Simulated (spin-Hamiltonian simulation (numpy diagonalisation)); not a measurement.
# Powder EPR of O₂⁻ at 9.6 GHz

The curve is the simulated first-derivative EPR signal of the superoxide ion O₂⁻ in a powder at 9.6 GHz. The parameters are chosen ones, not those of a real sample.

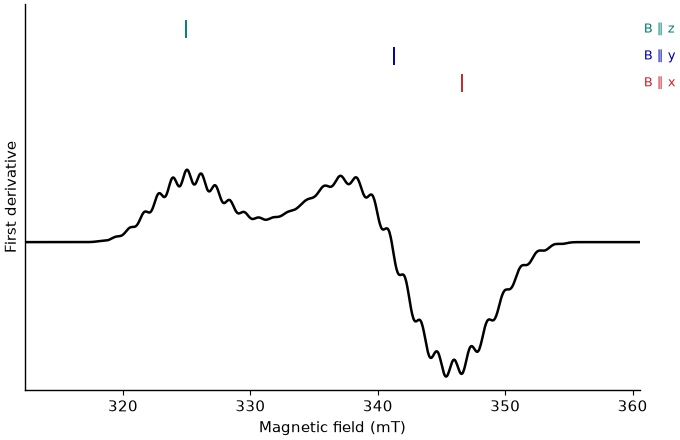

| parameter | value |
| --- | --- |
| electron spin S | 1/2 |
| g along x, y, z | 1.9789, 2.0098, 2.1106 |
| A(¹⁷O) along x, y, z (MHz) | −210, 30.0, 30.0 |
| isotopes | natural (0.04 % ¹⁷O) |
| neighbouring atoms | 4 × Li, 35.1 MHz (isotropic) and a dipolar part of 2.20 MHz to ⁷Li |
| microwave frequency (GHz) | 9.6 |
| line width, peak to peak (mT) | 0.8 |

The marks above the curve show where single crystallites absorb with the field along the named axis, hyperfine splitting left out, without the splitting by neighbouring nuclei. By hν = g μ_B B the g values put the signals for fields along x, y and z at 346.6, 341.3 and 325.0 mT, before nuclei split or broaden them. Only 0.04 % of O atoms are ¹⁷O, so its hyperfine splitting of 1.0 to 7.6 mT leaves no more than faint satellites. Four equivalent ⁷Li neighbours divide every line further into 13, 1.2 mT apart.
